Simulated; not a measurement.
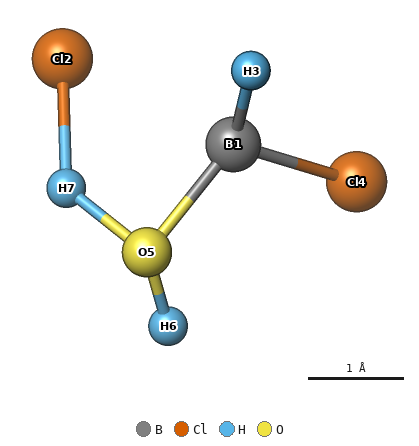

*The starting structure (ball-and-stick view, seen on its broad side; atoms are numbered from 1 in the order of the input).*

BH3Cl2O: molecular dynamics (part 1 of 3)

System: BH3Cl2O.
Method: RKS B3LYP/def2-SVP.

It belongs to a series of runs on one base structure; here: dynamics from the highest image of the converged band. Figures and captions count atoms from 1; the log counts them from 0 in places.

**Log**
```
Engine: dft, aarch64-unknown-linux-gnu
Functional definition: B3LYP
  parameter a0 = 0.2
  parameter ax = 0.72
  parameter ac = 0.81
  exchange = (1 - a0 - ax)*slater_x + ax*b88_x + a0*exact_x
  correlation = (1 - ac)*vwn_rpa_c + ac*lyp_c
817 factors; integrals over basis functions are off by at most 3.2e-4 eV
mean field evaluation 1: about -27807.3408 eV, gradient 4.0e1 eV
mean field evaluation 2: about -27803.4325 eV, gradient 6.2e1 eV
mean field evaluation 4: about -27810.0785 eV, gradient 1.5e0 eV
mean field evaluation 8: about -27810.1160 eV, gradient 7.1e-2 eV
mean field evaluation 16: about -27810.1160 eV, gradient 4.6e-5 eV
mean field -27810.11600683 eV, -1022.0029128773 hartree, gradient 4.6e-5 eV, S^2 0.000000; 0 other end points of the search recorded, 0 dependent functions left out
the calculation of the forces begins
reference -27810.11620759 eV, -1022.0029202552 hartree; 25, 25 occupied and 54, 54 virtual orbitals, 817 factors
md step     0: t =     0.00 fs  T =   100.0 K  F+E_penalty+E_count = -27810.11600683 eV  E_kin = 0.064630 eV  conserved = -27810.05137683 eV  (25 SCF iters)
these checks for a lower state are left out or cut short: starts, cluster_reference, orbital_swaps, neighbouring_geometries, increment
817 factors; integrals over basis functions are off by at most 3.2e-4 eV
mean field -27810.11530650 eV, -1022.0028871408 hartree, gradient 2.2e-5 eV, S^2 0.000000; 0 other end points of the search recorded, 0 dependent functions left out
the calculation of the forces begins
reference -27810.11550709 eV, -1022.0028945123 hartree; 25, 25 occupied and 54, 54 virtual orbitals, 817 factors
md step     1: t =     0.50 fs  T =    98.9 K  F+E_penalty+E_count = -27810.11530650 eV  E_kin = 0.063938 eV  conserved = -27810.05136900 eV  (23 SCF iters)
[... from here on the SCF iterations and repeated set-up lines of each step are left out, up to the last step ...]
md step     2: t =     1.00 fs  T =    96.1 K  F+E_penalty+E_count = -27810.11345526 eV  E_kin = 0.062105 eV  conserved = -27810.05135048 eV  (24 SCF iters)
md step     3: t =     1.50 fs  T =    91.9 K  F+E_penalty+E_count = -27810.11074090 eV  E_kin = 0.059414 eV  conserved = -27810.05132732 eV  (24 SCF iters)
md step     4: t =     2.00 fs  T =    87.0 K  F+E_penalty+E_count = -27810.10752433 eV  E_kin = 0.056217 eV  conserved = -27810.05130687 eV  (24 SCF iters)
md step     5: t =     2.50 fs  T =    81.7 K  F+E_penalty+E_count = -27810.10412758 eV  E_kin = 0.052833 eV  conserved = -27810.05129426 eV  (24 SCF iters)
md step     6: t =     3.00 fs  T =    76.5 K  F+E_penalty+E_count = -27810.10075380 eV  E_kin = 0.049463 eV  conserved = -27810.05129061 eV  (24 SCF iters)
md step     7: t =     3.50 fs  T =    71.4 K  F+E_penalty+E_count = -27810.09746821 eV  E_kin = 0.046175 eV  conserved = -27810.05129330 eV  (24 SCF iters)
md step     8: t =     4.00 fs  T =    66.4 K  F+E_penalty+E_count = -27810.09423796 eV  E_kin = 0.042940 eV  conserved = -27810.05129767 eV  (23 SCF iters)
md step     9: t =     4.50 fs  T =    61.4 K  F+E_penalty+E_count = -27810.09100334 eV  E_kin = 0.039704 eV  conserved = -27810.05129932 eV  (24 SCF iters)
md step    10: t =     5.00 fs  T =    56.4 K  F+E_penalty+E_count = -27810.08774418 eV  E_kin = 0.036448 eV  conserved = -27810.05129610 eV  (24 SCF iters)
md step    11: t =     5.50 fs  T =    51.4 K  F+E_penalty+E_count = -27810.08451395 eV  E_kin = 0.033226 eV  conserved = -27810.05128835 eV  (24 SCF iters)
md step    12: t =     6.00 fs  T =    46.7 K  F+E_penalty+E_count = -27810.08143508 eV  E_kin = 0.030157 eV  conserved = -27810.05127822 eV  (24 SCF iters)
md step    13: t =     6.50 fs  T =    42.4 K  F+E_penalty+E_count = -27810.07866594 eV  E_kin = 0.027398 eV  conserved = -27810.05126842 eV  (24 SCF iters)
md step    14: t =     7.00 fs  T =    38.8 K  F+E_penalty+E_count = -27810.07635944 eV  E_kin = 0.025098 eV  conserved = -27810.05126096 eV  (23 SCF iters)
md step    15: t =     7.50 fs  T =    36.2 K  F+E_penalty+E_count = -27810.07463242 eV  E_kin = 0.023376 eV  conserved = -27810.05125639 eV  (23 SCF iters)
md step    16: t =     8.00 fs  T =    34.5 K  F+E_penalty+E_count = -27810.07355736 eV  E_kin = 0.022303 eV  conserved = -27810.05125394 eV  (22 SCF iters)
md step    17: t =     8.50 fs  T =    33.9 K  F+E_penalty+E_count = -27810.07317444 eV  E_kin = 0.021922 eV  conserved = -27810.05125229 eV  (23 SCF iters)
md step    18: t =     9.00 fs  T =    34.4 K  F+E_penalty+E_count = -27810.07351113 eV  E_kin = 0.022260 eV  conserved = -27810.05125083 eV  (22 SCF iters)
md step    19: t =     9.50 fs  T =    36.1 K  F+E_penalty+E_count = -27810.07459047 eV  E_kin = 0.023340 eV  conserved = -27810.05125062 eV  (24 SCF iters)
md step    20: t =    10.00 fs  T =    38.9 K  F+E_penalty+E_count = -27810.07641415 eV  E_kin = 0.025160 eV  conserved = -27810.05125418 eV  (24 SCF iters)
md step    21: t =    10.50 fs  T =    42.8 K  F+E_penalty+E_count = -27810.07892343 eV  E_kin = 0.027659 eV  conserved = -27810.05126416 eV  (28 SCF iters)
md step    22: t =    11.00 fs  T =    47.5 K  F+E_penalty+E_count = -27810.08195880 eV  E_kin = 0.030677 eV  conserved = -27810.05128135 eV  (24 SCF iters)
md step    23: t =    11.50 fs  T =    52.5 K  F+E_penalty+E_count = -27810.08524959 eV  E_kin = 0.033946 eV  conserved = -27810.05130320 eV  (24 SCF iters)
md step    24: t =    12.00 fs  T =    57.5 K  F+E_penalty+E_count = -27810.08845470 eV  E_kin = 0.037131 eV  conserved = -27810.05132415 eV  (24 SCF iters)
md step    25: t =    12.50 fs  T =    61.8 K  F+E_penalty+E_count = -27810.09124945 eV  E_kin = 0.039912 eV  conserved = -27810.05133773 eV  (24 SCF iters)
md step    26: t =    13.00 fs  T =    65.1 K  F+E_penalty+E_count = -27810.09342536 eV  E_kin = 0.042086 eV  conserved = -27810.05133949 eV  (24 SCF iters)
md step    27: t =    13.50 fs  T =    67.5 K  F+E_penalty+E_count = -27810.09495860 eV  E_kin = 0.043629 eV  conserved = -27810.05132914 eV  (23 SCF iters)
md step    28: t =    14.00 fs  T =    69.2 K  F+E_penalty+E_count = -27810.09601450 eV  E_kin = 0.044704 eV  conserved = -27810.05131072 eV  (25 SCF iters)
md step    29: t =    14.50 fs  T =    70.5 K  F+E_penalty+E_count = -27810.09688417 eV  E_kin = 0.045593 eV  conserved = -27810.05129102 eV  (24 SCF iters)
md step    30: t =    15.00 fs  T =    72.1 K  F+E_penalty+E_count = -27810.09787908 eV  E_kin = 0.046602 eV  conserved = -27810.05127678 eV  (24 SCF iters)
md step    31: t =    15.50 fs  T =    74.2 K  F+E_penalty+E_count = -27810.09922565 eV  E_kin = 0.047954 eV  conserved = -27810.05127201 eV  (25 SCF iters)
md step    32: t =    16.00 fs  T =    76.9 K  F+E_penalty+E_count = -27810.10100203 eV  E_kin = 0.049725 eV  conserved = -27810.05127658 eV  (24 SCF iters)
md step    33: t =    16.50 fs  T =    80.2 K  F+E_penalty+E_count = -27810.10314036 eV  E_kin = 0.051854 eV  conserved = -27810.05128624 eV  (31 SCF iters)
md step    34: t =    17.00 fs  T =    83.9 K  F+E_penalty+E_count = -27810.10549367 eV  E_kin = 0.054199 eV  conserved = -27810.05129431 eV  (30 SCF iters)
md step    35: t =    17.50 fs  T =    87.6 K  F+E_penalty+E_count = -27810.10794026 eV  E_kin = 0.056646 eV  conserved = -27810.05129454 eV  (31 SCF iters)
md step    36: t =    18.00 fs  T =    91.6 K  F+E_penalty+E_count = -27810.11048248 eV  E_kin = 0.059199 eV  conserved = -27810.05128369 eV  (31 SCF iters)
md step    37: t =    18.50 fs  T =    96.0 K  F+E_penalty+E_count = -27810.11329758 eV  E_kin = 0.062034 eV  conserved = -27810.05126343 eV  (30 SCF iters)
md step    38: t =    19.00 fs  T =   101.3 K  F+E_penalty+E_count = -27810.11671389 eV  E_kin = 0.065474 eV  conserved = -27810.05124036 eV  (30 SCF iters)
md step    39: t =    19.50 fs  T =   108.1 K  F+E_penalty+E_count = -27810.12111492 eV  E_kin = 0.069891 eV  conserved = -27810.05122342 eV  (31 SCF iters)
md step    40: t =    20.00 fs  T =   116.9 K  F+E_penalty+E_count = -27810.12680563 eV  E_kin = 0.075585 eV  conserved = -27810.05122092 eV  (30 SCF iters)
md step    41: t =    20.50 fs  T =   127.9 K  F+E_penalty+E_count = -27810.13388777 eV  E_kin = 0.082650 eV  conserved = -27810.05123795 eV  (30 SCF iters)
md step    42: t =    21.00 fs  T =   140.7 K  F+E_penalty+E_count = -27810.14218690 eV  E_kin = 0.090912 eV  conserved = -27810.05127480 eV  (25 SCF iters)
md step    43: t =    21.50 fs  T =   154.6 K  F+E_penalty+E_count = -27810.15125409 eV  E_kin = 0.099927 eV  conserved = -27810.05132662 eV  (29 SCF iters)
md step    44: t =    22.00 fs  T =   168.7 K  F+E_penalty+E_count = -27810.16044604 eV  E_kin = 0.109063 eV  conserved = -27810.05138350 eV  (30 SCF iters)
md step    45: t =    22.50 fs  T =   182.0 K  F+E_penalty+E_count = -27810.16907895 eV  E_kin = 0.117648 eV  conserved = -27810.05143098 eV  (29 SCF iters)
md step    46: t =    23.00 fs  T =   193.7 K  F+E_penalty+E_count = -27810.17664351 eV  E_kin = 0.125191 eV  conserved = -27810.05145223 eV  (30 SCF iters)
md step    47: t =    23.50 fs  T =   203.6 K  F+E_penalty+E_count = -27810.18304146 eV  E_kin = 0.131607 eV  conserved = -27810.05143425 eV  (29 SCF iters)
md step    48: t =    24.00 fs  T =   212.5 K  F+E_penalty+E_count = -27810.18874901 eV  E_kin = 0.137371 eV  conserved = -27810.05137800 eV  (29 SCF iters)
md step    49: t =    24.50 fs  T =   222.0 K  F+E_penalty+E_count = -27810.19476637 eV  E_kin = 0.143460 eV  conserved = -27810.05130647 eV  (30 SCF iters)
md step    50: t =    25.00 fs  T =   233.6 K  F+E_penalty+E_count = -27810.20225379 eV  E_kin = 0.150994 eV  conserved = -27810.05125953 eV  (29 SCF iters)
md step    51: t =    25.50 fs  T =   248.6 K  F+E_penalty+E_count = -27810.21193905 eV  E_kin = 0.160666 eV  conserved = -27810.05127313 eV  (30 SCF iters)
md step    52: t =    26.00 fs  T =   266.5 K  F+E_penalty+E_count = -27810.22360648 eV  E_kin = 0.172253 eV  conserved = -27810.05135350 eV  (30 SCF iters)
md step    53: t =    26.50 fs  T =   285.6 K  F+E_penalty+E_count = -27810.23603230 eV  E_kin = 0.184564 eV  conserved = -27810.05146845 eV  (30 SCF iters)
md step    54: t =    27.00 fs  T =   303.1 K  F+E_penalty+E_count = -27810.24748003 eV  E_kin = 0.195915 eV  conserved = -27810.05156546 eV  (31 SCF iters)
md step    55: t =    27.50 fs  T =   317.0 K  F+E_penalty+E_count = -27810.25649084 eV  E_kin = 0.204888 eV  conserved = -27810.05160241 eV  (30 SCF iters)
md step    56: t =    28.00 fs  T =   326.4 K  F+E_penalty+E_count = -27810.26252576 eV  E_kin = 0.210959 eV  conserved = -27810.05156702 eV  (31 SCF iters)
md step    57: t =    28.50 fs  T =   332.2 K  F+E_penalty+E_count = -27810.26616692 eV  E_kin = 0.214692 eV  conserved = -27810.05147474 eV  (30 SCF iters)
md step    58: t =    29.00 fs  T =   336.6 K  F+E_penalty+E_count = -27810.26888387 eV  E_kin = 0.217527 eV  conserved = -27810.05135674 eV  (31 SCF iters)
md step    59: t =    29.50 fs  T =   342.4 K  F+E_penalty+E_count = -27810.27255586 eV  E_kin = 0.221310 eV  conserved = -27810.05124553 eV  (26 SCF iters)
md step    60: t =    30.00 fs  T =   352.5 K  F+E_penalty+E_count = -27810.27896043 eV  E_kin = 0.227793 eV  conserved = -27810.05116766 eV  (30 SCF iters)
md step    61: t =    30.50 fs  T =   368.6 K  F+E_penalty+E_count = -27810.28934480 eV  E_kin = 0.238202 eV  conserved = -27810.05114281 eV  (29 SCF iters)
md step    62: t =    31.00 fs  T =   391.3 K  F+E_penalty+E_count = -27810.30411149 eV  E_kin = 0.252928 eV  conserved = -27810.05118332 eV  (30 SCF iters)
md step    63: t =    31.50 fs  T =   419.8 K  F+E_penalty+E_count = -27810.32263330 eV  E_kin = 0.271342 eV  conserved = -27810.05129091 eV  (29 SCF iters)
md step    64: t =    32.00 fs  T =   451.5 K  F+E_penalty+E_count = -27810.34325175 eV  E_kin = 0.291802 eV  conserved = -27810.05144958 eV  (29 SCF iters)
md step    65: t =    32.50 fs  T =   482.7 K  F+E_penalty+E_count = -27810.36356431 eV  E_kin = 0.311946 eV  conserved = -27810.05161812 eV  (30 SCF iters)
md step    66: t =    33.00 fs  T =   509.6 K  F+E_penalty+E_count = -27810.38109684 eV  E_kin = 0.329365 eV  conserved = -27810.05173176 eV  (30 SCF iters)
md step    67: t =    33.50 fs  T =   530.1 K  F+E_penalty+E_count = -27810.39430536 eV  E_kin = 0.342581 eV  conserved = -27810.05172409 eV  (29 SCF iters)
md step    68: t =    34.00 fs  T =   544.6 K  F+E_penalty+E_count = -27810.40354028 eV  E_kin = 0.351967 eV  conserved = -27810.05157354 eV  (29 SCF iters)
md step    69: t =    34.50 fs  T =   556.9 K  F+E_penalty+E_count = -27810.41128826 eV  E_kin = 0.359943 eV  conserved = -27810.05134497 eV  (29 SCF iters)
md step    70: t =    35.00 fs  T =   572.4 K  F+E_penalty+E_count = -27810.42111697 eV  E_kin = 0.369940 eV  conserved = -27810.05117676 eV  (29 SCF iters)
md step    71: t =    35.50 fs  T =   594.8 K  F+E_penalty+E_count = -27810.43558134 eV  E_kin = 0.384390 eV  conserved = -27810.05119123 eV  (29 SCF iters)
md step    72: t =    36.00 fs  T =   623.6 K  F+E_penalty+E_count = -27810.45443074 eV  E_kin = 0.403038 eV  conserved = -27810.05139261 eV  (30 SCF iters)
md step    73: t =    36.50 fs  T =   654.3 K  F+E_penalty+E_count = -27810.47456363 eV  E_kin = 0.422904 eV  conserved = -27810.05165956 eV  (29 SCF iters)
md step    74: t =    37.00 fs  T =   680.8 K  F+E_penalty+E_count = -27810.49183479 eV  E_kin = 0.439994 eV  conserved = -27810.05184088 eV  (29 SCF iters)
md step    75: t =    37.50 fs  T =   698.6 K  F+E_penalty+E_count = -27810.50334370 eV  E_kin = 0.451487 eV  conserved = -27810.05185658 eV  (29 SCF iters)
md step    76: t =    38.00 fs  T =   707.1 K  F+E_penalty+E_count = -27810.50871135 eV  E_kin = 0.456988 eV  conserved = -27810.05172298 eV  (28 SCF iters)
md step    77: t =    38.50 fs  T =   709.3 K  F+E_penalty+E_count = -27810.50990590 eV  E_kin = 0.458392 eV  conserved = -27810.05151387 eV  (26 SCF iters)
md step    78: t =    39.00 fs  T =   709.9 K  F+E_penalty+E_count = -27810.51014355 eV  E_kin = 0.458832 eV  conserved = -27810.05131157 eV  (29 SCF iters)
md step    79: t =    39.50 fs  T =   714.0 K  F+E_penalty+E_count = -27810.51260556 eV  E_kin = 0.461428 eV  conserved = -27810.05117758 eV  (30 SCF iters)
md step    80: t =    40.00 fs  T =   724.6 K  F+E_penalty+E_count = -27810.51943548 eV  E_kin = 0.468289 eV  conserved = -27810.05114686 eV  (30 SCF iters)
md step    81: t =    40.50 fs  T =   742.6 K  F+E_penalty+E_count = -27810.53115329 eV  E_kin = 0.479924 eV  conserved = -27810.05122973 eV  (30 SCF iters)
md step    82: t =    41.00 fs  T =   766.0 K  F+E_penalty+E_count = -27810.54648882 eV  E_kin = 0.495078 eV  conserved = -27810.05141061 eV  (29 SCF iters)
md step    83: t =    41.50 fs  T =   790.7 K  F+E_penalty+E_count = -27810.56265464 eV  E_kin = 0.511011 eV  conserved = -27810.05164317 eV  (29 SCF iters)
md step    84: t =    42.00 fs  T =   811.2 K  F+E_penalty+E_count = -27810.57611653 eV  E_kin = 0.524268 eV  conserved = -27810.05184861 eV  (30 SCF iters)
md step    85: t =    42.50 fs  T =   823.0 K  F+E_penalty+E_count = -27810.58384269 eV  E_kin = 0.531908 eV  conserved = -27810.05193440 eV  (29 SCF iters)
md step    86: t =    43.00 fs  T =   824.5 K  F+E_penalty+E_count = -27810.58470801 eV  E_kin = 0.532866 eV  conserved = -27810.05184214 eV  (29 SCF iters)
md step    87: t =    43.50 fs  T =   818.0 K  F+E_penalty+E_count = -27810.58030572 eV  E_kin = 0.528697 eV  conserved = -27810.05160833 eV  (29 SCF iters)
md step    88: t =    44.00 fs  T =   809.1 K  F+E_penalty+E_count = -27810.57430338 eV  E_kin = 0.522925 eV  conserved = -27810.05137799 eV  (29 SCF iters)
md step    89: t =    44.50 fs  T =   802.9 K  F+E_penalty+E_count = -27810.57023689 eV  E_kin = 0.518919 eV  conserved = -27810.05131789 eV  (29 SCF iters)
md step    90: t =    45.00 fs  T =   800.8 K  F+E_penalty+E_count = -27810.56905640 eV  E_kin = 0.517576 eV  conserved = -27810.05148070 eV  (29 SCF iters)
md step    91: t =    45.50 fs  T =   799.3 K  F+E_penalty+E_count = -27810.56836417 eV  E_kin = 0.516606 eV  conserved = -27810.05175836 eV  (29 SCF iters)
md step    92: t =    46.00 fs  T =   792.2 K  F+E_penalty+E_count = -27810.56400015 eV  E_kin = 0.512023 eV  conserved = -27810.05197721 eV  (29 SCF iters)
md step    93: t =    46.50 fs  T =   774.6 K  F+E_penalty+E_count = -27810.55262755 eV  E_kin = 0.500599 eV  conserved = -27810.05202851 eV  (29 SCF iters)
md step    94: t =    47.00 fs  T =   745.0 K  F+E_penalty+E_count = -27810.53342434 eV  E_kin = 0.481510 eV  conserved = -27810.05191403 eV  (29 SCF iters)
md step    95: t =    47.50 fs  T =   706.2 K  F+E_penalty+E_count = -27810.50814112 eV  E_kin = 0.456436 eV  conserved = -27810.05170511 eV  (26 SCF iters)
md step    96: t =    48.00 fs  T =   663.1 K  F+E_penalty+E_count = -27810.48005520 eV  E_kin = 0.428572 eV  conserved = -27810.05148368 eV  (30 SCF iters)
md step    97: t =    48.50 fs  T =   621.0 K  F+E_penalty+E_count = -27810.45268754 eV  E_kin = 0.401376 eV  conserved = -27810.05131202 eV  (30 SCF iters)
md step    98: t =    49.00 fs  T =   584.2 K  F+E_penalty+E_count = -27810.42879402 eV  E_kin = 0.377568 eV  conserved = -27810.05122602 eV  (31 SCF iters)
md step    99: t =    49.50 fs  T =   554.7 K  F+E_penalty+E_count = -27810.40976115 eV  E_kin = 0.358522 eV  conserved = -27810.05123953 eV  (31 SCF iters)
md step   100: t =    50.00 fs  T =   532.3 K  F+E_penalty+E_count = -27810.39538265 eV  E_kin = 0.344040 eV  conserved = -27810.05134275 eV  (30 SCF iters)
md step   101: t =    50.50 fs  T =   514.5 K  F+E_penalty+E_count = -27810.38404427 eV  E_kin = 0.332549 eV  conserved = -27810.05149568 eV  (29 SCF iters)
md step   102: t =    51.00 fs  T =   497.9 K  F+E_penalty+E_count = -27810.37340247 eV  E_kin = 0.321778 eV  conserved = -27810.05162435 eV  (29 SCF iters)
md step   103: t =    51.50 fs  T =   479.5 K  F+E_penalty+E_count = -27810.36156415 eV  E_kin = 0.309924 eV  conserved = -27810.05163967 eV  (29 SCF iters)
md step   104: t =    52.00 fs  T =   459.5 K  F+E_penalty+E_count = -27810.34844698 eV  E_kin = 0.296961 eV  conserved = -27810.05148604 eV  (29 SCF iters)
md step   105: t =    52.50 fs  T =   441.5 K  F+E_penalty+E_count = -27810.33655199 eV  E_kin = 0.285347 eV  conserved = -27810.05120451 eV  (30 SCF iters)
md step   106: t =    53.00 fs  T =   432.1 K  F+E_penalty+E_count = -27810.33024483 eV  E_kin = 0.279297 eV  conserved = -27810.05094754 eV  (30 SCF iters)
md step   107: t =    53.50 fs  T =   437.2 K  F+E_penalty+E_count = -27810.33342147 eV  E_kin = 0.282532 eV  conserved = -27810.05088971 eV  (30 SCF iters)
md step   108: t =    54.00 fs  T =   457.7 K  F+E_penalty+E_count = -27810.34692021 eV  E_kin = 0.295835 eV  conserved = -27810.05108559 eV  (31 SCF iters)
md step   109: t =    54.50 fs  T =   489.4 K  F+E_penalty+E_count = -27810.36772551 eV  E_kin = 0.316307 eV  conserved = -27810.05141861 eV  (30 SCF iters)
md step   110: t =    55.00 fs  T =   524.5 K  F+E_penalty+E_count = -27810.39068785 eV  E_kin = 0.338988 eV  conserved = -27810.05170007 eV  (30 SCF iters)
md step   111: t =    55.50 fs  T =   556.3 K  F+E_penalty+E_count = -27810.41135153 eV  E_kin = 0.359543 eV  conserved = -27810.05180865 eV  (30 SCF iters)
md step   112: t =    56.00 fs  T =   581.9 K  F+E_penalty+E_count = -27810.42785475 eV  E_kin = 0.376112 eV  conserved = -27810.05174313 eV  (30 SCF iters)
```

Cost: the B3LYP/def2-SVP dynamics run behind this (7 atoms in its input) needed 9.8 min (wall time) on one thread of Arm Neoverse V1, with a peak memory of 0.15 GiB. Launch command: `dft run input.yaml --threads 1 --pin off --max-ram 2048MiB --backend cpu --events-out ev --progress --plain --runs-dir out`. The host was shared, so the time is rough. The program was a development build.
